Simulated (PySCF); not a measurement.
**C$_{2}$F$_{3}$N: polarizability calculation**

- system: C$_{2}$F$_{3}$N
- method: HF/cc-pVDZ, RHF (PySCF 2.14.0)

The geometry comes from this level: GFN2-xTB.

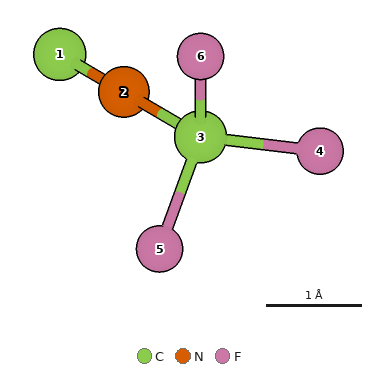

*The input geometry (ball-and-stick view, seen at a tilt; atoms are numbered from 1 in the order of the input).*

Input file (run.py):
```python
import numpy
from pyscf import gto
from pyscf.prop.polarizability import rhf

system = gto.M(
    atom='mol.xyz',
    max_memory=1860,
    verbose=4,
    basis='cc-pvdz',
)

mf = system.RHF()
mf.conv_tol = 1e-10
mf.kernel()
if not mf.converged:
    mf = mf.newton().run(mf.mo_coeff, mf.mo_occ)

e_tot = mf.e_tot
print('E(%s) = %.9f' % ('HF', e_tot))
pol = rhf.Polarizability(mf)
alpha = pol.polarizability()
print('isotropic polarizability %.4f bohr^3' % (numpy.trace(alpha) / 3))
alpha_w = pol.polarizability_with_freq(freq=0.0774)
beta = pol.hyper_polarizability()
```

File mol.xyz:
```
6
C2F3N
C      0.849940    -1.740110     0.908070
N      0.386580    -0.793730     0.413170
C     -0.167210     0.341740    -0.178730
F     -1.294560     0.045280    -0.820450
F      0.674440     0.879790    -1.058690
F     -0.449190     1.267030     0.736630
```

Machine: 1 thread of Arm Neoverse V1, 24 GiB of memory available, shared host.

Launch command:
```bash
OMP_NUM_THREADS=1 python run.py
```

The program's output:
```
PySCF version 2.14.0

[INPUT] num. atoms = 6
[INPUT] num. electrons = 46
[INPUT] charge = 0
[INPUT] spin (= nelec alpha-beta = 2S) = 0
[INPUT] symmetry False subgroup None
[INPUT] Mole.unit = angstrom
[INPUT] Symbol           X                Y                Z      unit          X                Y                Z       unit  Magmom
[INPUT]  1 C      0.849940000000  -1.740110000000   0.908070000000 AA    1.606153822313  -3.288331326617   1.716003601934 Bohr   0.0
[INPUT]  2 N      0.386580000000  -0.793730000000   0.413170000000 AA    0.730530325234  -1.499932316851   0.780778142887 Bohr   0.0
[INPUT]  3 C     -0.167210000000   0.341740000000  -0.178730000000 AA   -0.315981105289   0.645795005809  -0.337750750244 Bohr   0.0
[INPUT]  4 F     -1.294560000000   0.045280000000  -0.820450000000 AA   -2.446363851817   0.085566798920  -1.550425798899 Bohr   0.0
[INPUT]  5 F      0.674440000000   0.879790000000  -1.058690000000 AA    1.274506887452   1.662562147131  -2.000634150816 Bohr   0.0
[INPUT]  6 F     -0.449190000000   1.267030000000   0.736630000000 AA   -0.848846077893   2.394339691608   1.392028955138 Bohr   0.0

nuclear repulsion = 237.238752146759
number of shells = 30
number of NR pGTOs = 156
number of NR cGTOs = 84
basis = cc-pvdz
ecp = {}

******** <class 'pyscf.scf.hf.RHF'> ********
method = RHF
initial guess = minao
damping factor = 0
level_shift factor = 0
DIIS = <class 'pyscf.scf.diis.CDIIS'>
diis_start_cycle = 1
diis_space = 8
diis_damp = 0
SCF conv_tol = 1e-10
SCF conv_tol_grad = None
SCF max_cycles = 50
direct_scf = True
direct_scf_tol = 1e-13
Set gradient conv threshold to 1e-05
Initial guess from minao.
init E= -429.598549496078
  HOMO = -0.338308877507515  LUMO = 0.0736586914935894  gap/eV = 11.21021
cycle= 1 E= -428.293903606094  delta_E=  1.3  |g|= 0.983  |ddm|= 2.49
  HOMO = -0.541758727072403  LUMO = 0.0758521885337625  gap/eV = 16.80605
cycle= 2 E= -428.428469857283  delta_E= -0.135  |g|= 0.605  |ddm|= 0.928
  HOMO = -0.540327874481357  LUMO = 0.12175145171118  gap/eV = 18.01610
cycle= 3 E= -428.488713480702  delta_E= -0.0602  |g|= 0.0817  |ddm|= 0.343
  HOMO = -0.519909574715167  LUMO = 0.135838926764635  gap/eV = 17.84383
cycle= 4 E= -428.490434205778  delta_E= -0.00172  |g|= 0.0331  |ddm|= 0.0798
  HOMO = -0.524019160300566  LUMO = 0.137219503556493  gap/eV = 17.99322
cycle= 5 E= -428.490746777858  delta_E= -0.000313  |g|= 0.00899  |ddm|= 0.0361
  HOMO = -0.524315636473072  LUMO = 0.13628105506829  gap/eV = 17.97575
cycle= 6 E= -428.490771983967  delta_E= -2.52e-05  |g|= 0.00216  |ddm|= 0.00936
  HOMO = -0.524365752458501  LUMO = 0.136308744652068  gap/eV = 17.97787
cycle= 7 E= -428.490774219393  delta_E= -2.24e-06  |g|= 0.000477  |ddm|= 0.00358
  HOMO = -0.524186048668059  LUMO = 0.13645544637185  gap/eV = 17.97697
cycle= 8 E= -428.49077430605  delta_E= -8.67e-08  |g|= 0.000133  |ddm|= 0.000602
  HOMO = -0.52421880568579  LUMO = 0.136439591673811  gap/eV = 17.97743
cycle= 9 E= -428.490774312567  delta_E= -6.52e-09  |g|= 1.91e-05  |ddm|= 0.000158
  HOMO = -0.524216221028168  LUMO = 0.136438747741238  gap/eV = 17.97734
cycle= 10 E= -428.490774312741  delta_E= -1.74e-10  |g|= 4.38e-06  |ddm|= 3.32e-05
  HOMO = -0.524215783611288  LUMO = 0.136438643680575  gap/eV = 17.97732
cycle= 11 E= -428.490774312749  delta_E= -8.53e-12  |g|= 9.62e-07  |ddm|= 5.82e-06
  HOMO = -0.524215692896773  LUMO = 0.136438712059967  gap/eV = 17.97732
```

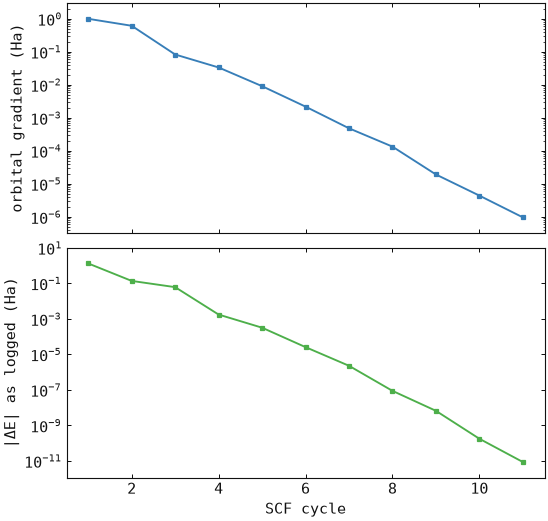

*Convergence of the self-consistent field: orbital gradient and size of the energy change against the SCF cycle.*

The residual falls at every step.

```
Extra cycle  E= -428.49077431275  delta_E= -1.14e-13  |g|= 4.77e-07  |ddm|= 9.43e-07
converged SCF energy = -428.49077431275
E(HF) = -428.490774313
Isotropic polarizability 22.7287403148
Polarizability anisotropy 5.968412244
isotropic polarizability 22.7287 bohr^3
```

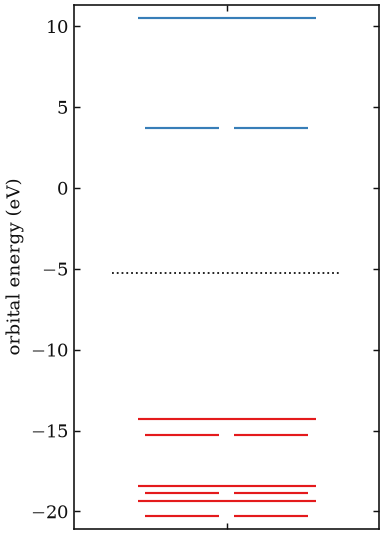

*Orbital energies near the frontier; the dotted line parts filled from empty levels, and levels within 0.02 eV of each other stand side by side.*

Highest filled −14.26 eV, lowest empty 3.71 eV, 17.97 eV apart.

Summary:

```json
{"quantity": "outcome", "value": "converged"}
{"quantity": "total energy", "value": "−428.490774 hartree"}
{"quantity": "basis functions", "value": "84"}
{"quantity": "HOMO", "value": "−14.26 eV"}
{"quantity": "LUMO", "value": "3.71 eV"}
{"quantity": "dipole moment", "value": "0.33 D"}
{"quantity": "wall time", "value": "21 s"}
{"quantity": "peak memory", "value": "0.17 GiB"}
```
